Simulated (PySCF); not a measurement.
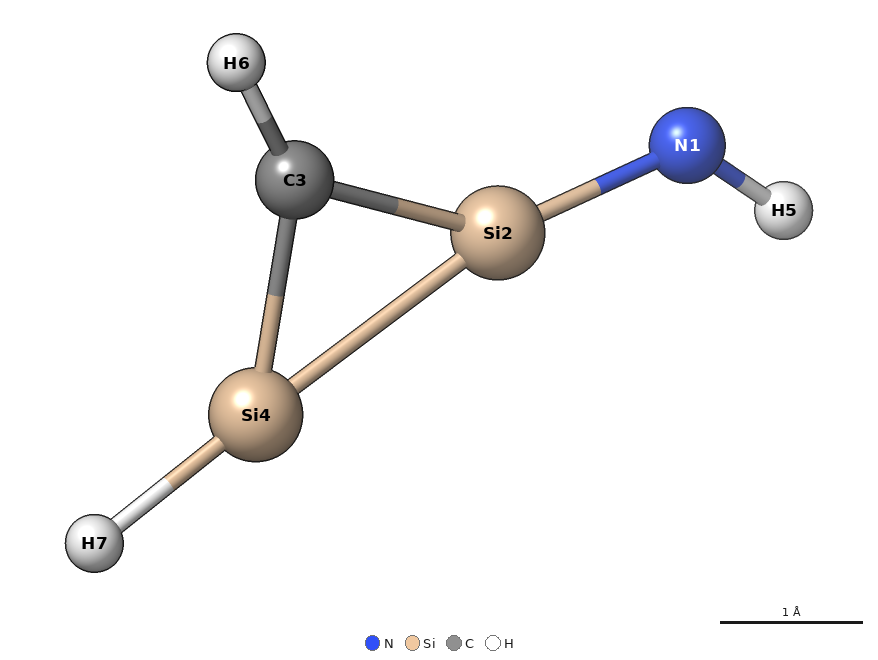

The atoms are numbered. Computed geometry: PBE0-D4/def2-TZVP optimisation. No frequency run is at hand to confirm it as a minimum.

Give the bond lengths.

| bond | length (Å) |
| --- | --- |
| N1–Si2 | 1.580 |
| N1–H5 | 1.007 |
| Si2–C3 | 1.790 |
| Si2–Si4 | 2.208 |
| C3–Si4 | 1.748 |
| C3–H6 | 1.084 |
| Si4–H7 | 1.498 |

Timing: the PBE0-D4/def2-TZVP run behind this (7 atoms in its input) took 82 s of wall time on 2 threads of virtual AMD Turin. The host was shared, so the time is rough.
